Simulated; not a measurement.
# The crystal structure of CdHg₃Te₄

CdHg₃Te₄ in the cubic space group P4̄3m, with a = 6.569 Å. The picture shows the structure after relaxing cell and atoms with r²SCAN.

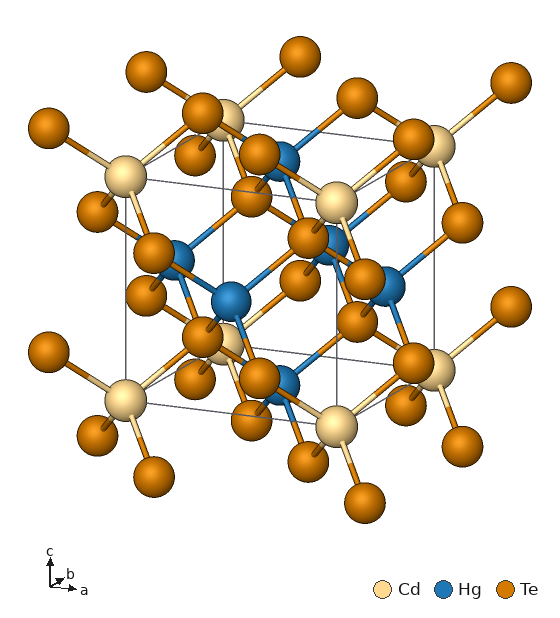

The frame is the conventional cell. Atoms beyond the cell are drawn where they complete the neighbours of those inside.

## Exercises

1. By how many Te atoms is Cd surrounded, and in which shape?
2. How many Te atoms surround each Hg, and how are they arranged?
3. And seen from Te: to which atoms is it bound?

## Answers

1. Four Te, at the corners of a regular tetrahedron, 2.84 Å away.
2. Four Te, at the corners of a regular tetrahedron, 2.85 Å away.
3. To one Cd and three Hg.

The structure was constructed for the calculation and doesn't come from an experiment.

The run (cell relaxation, r2SCAN, CdHg3Te4, 8 atoms, k-mesh 6×6×6, cutoff 500 eV) took 3.9 min on 4 threads of Intel Xeon at 2.50GHz (Skylake/Cascade Lake), shared host.
